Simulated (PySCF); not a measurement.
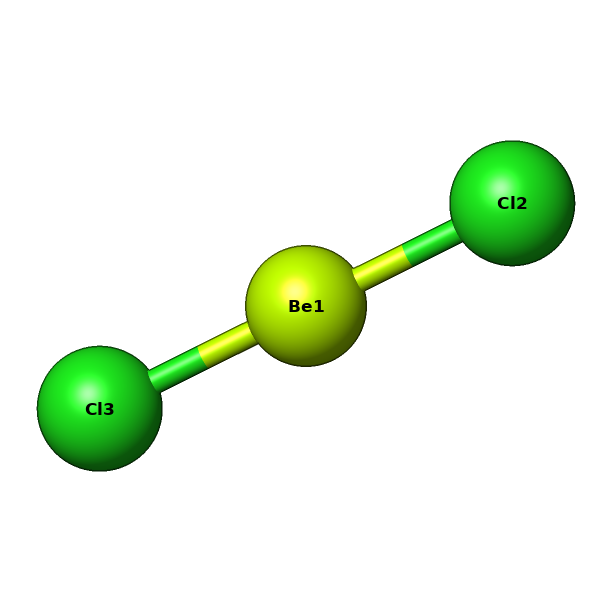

The geometry was computed by an optimisation with PBE0-D3(BJ)/def2-SVP. No frequency run is at hand to confirm it as a minimum. Level of theory: delta-SCF UKS SCAN, pcX-2 on the ionised atom (unc-x2c-TZVPall on a metal), pcseg-1 elsewhere, spin-free X2C (PySCF 2.14.0).

Give the core-electron binding energies (to vacuum; p and d levels without spin–orbit splitting) of Be1 1s, Cl2 1s, Cl2 2p.

```
atom  level  binding energy (eV)
 Be1     1s                122.7
 Cl2     1s               2829.2
 Cl2     2p                207.1
```

The PySCF run behind this (3 atoms in its input) took 3.1 s of wall time on one thread (processor not recorded).
